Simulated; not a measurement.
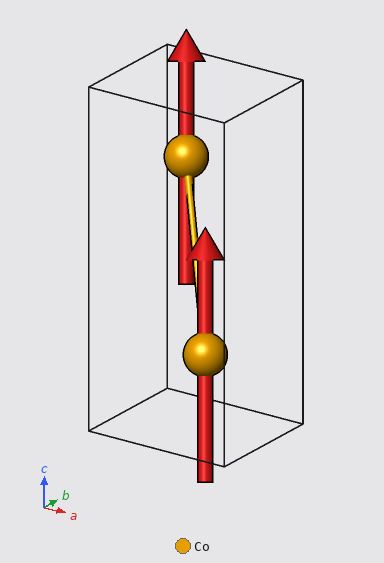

An orthographic ball-and-stick view of the structure, slightly off an axis. The wireframe shows the simulation cell. Arrows are the site magnetic moments above 0.25 μB; longer means larger, and red and blue are up and down (without spin-orbit coupling the axis itself is arbitrary).

This is the state reached for Co. Calculation details: DFT r2SCAN, scalar-relativistic, plane waves, PAW; a basis cut at 600 eV, the zone sampled with 20×20×10 points, Gaussian smearing of 0.05 eV, collinear spins.

How are the moments ordered?

Ferromagnetic (within this cell). Site moments: 2 Co +1.9 μB. The net spin moment of the whole cell is 3.5 μB, including what lies between the atoms and on sites without an arrow.

The structure comes from the standard structure of this element. Earlier steps of the study may have refined or changed the cell and positions. It was the input of a calculation with the program.

Run time: a run of the r2SCAN single point behind this (2 atoms in its input) needed 37 s of wall time on 2 threads (processor not recorded). The program was a development build.
